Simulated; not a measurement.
Input

```
crystal:
  periodic: [false, false, false]
  atoms:
    - {symbol: O, position_ang: [0.064116, 0.661350, 0.725791]}
    - {symbol: C, position_ang: [0.615386, -0.677006, 0.526518]}
    - {symbol: O, position_ang: [0.396078, -0.990870, -0.773302]}
    - {symbol: Zn, position_ang: [-0.585171, 0.429335, -1.395785]}
    - {symbol: Br, position_ang: [-1.821755, 1.847236, -2.603266]}
    - {symbol: H, position_ang: [-0.464338, 0.713309, 1.527729]}
    - {symbol: H, position_ang: [1.685438, -0.622264, 0.766307]}
    - {symbol: H, position_ang: [0.110245, -1.361091, 1.226008]}
basis:
  gaussian: {orbitals: def2-TZVPP}
hamiltonian: {xc: pbe0, dispersion: d4}
output: {orbitals: {seedname: orbitals}}
```

Command:

```sh
dft run in.yaml --threads 4 --pin off --events-out ev --progress --plain --max-ram 10444MiB
```

Geometry: PBE0-D4/def2-TZVP.

Level of theory: RKS PBE0-D4/def2-TZVPP.

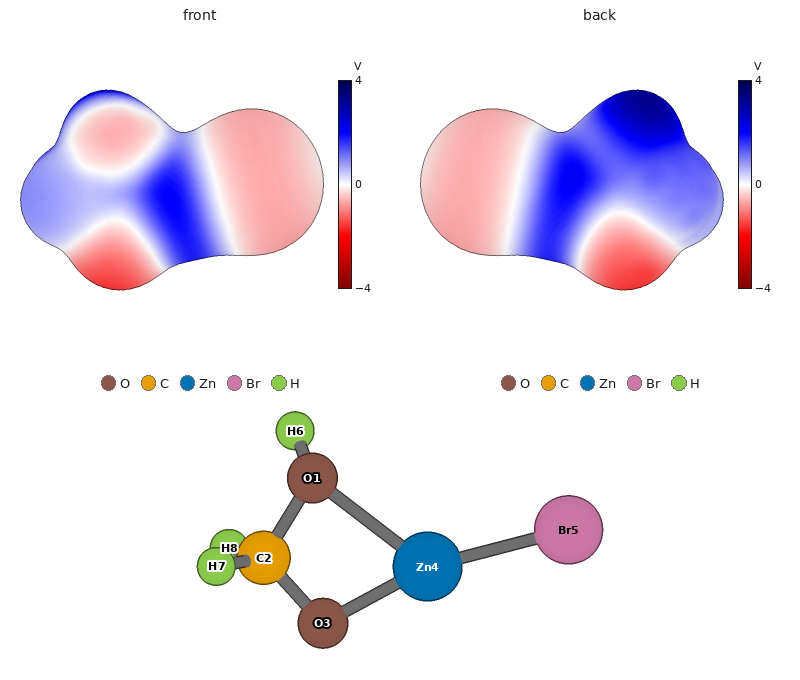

CH3BrO2Zn. The molecular electrostatic potential painted on the density surface at 0.002 e/bohr³, seen from the front and from behind; the colour scale runs from red (negative) to blue (positive). The bare structure is drawn below in the same view.

> Which sites attract a positive test charge, and which a negative one?

A positive charge is drawn to the negative regions and a negative charge to the positive ones. The most negative region (about −1.5 V) lies over O3, the most positive (about +3.2 V) over H6. O3 is a likely acceptor of a hydrogen bond.

Run time: a run of the PBE0-D4/def2-TZVPP single point behind this (8 atoms in its input) took 6 s of wall time on 4 threads of Arm Neoverse V1. The host was shared, so the time is rough. The program was a development build.
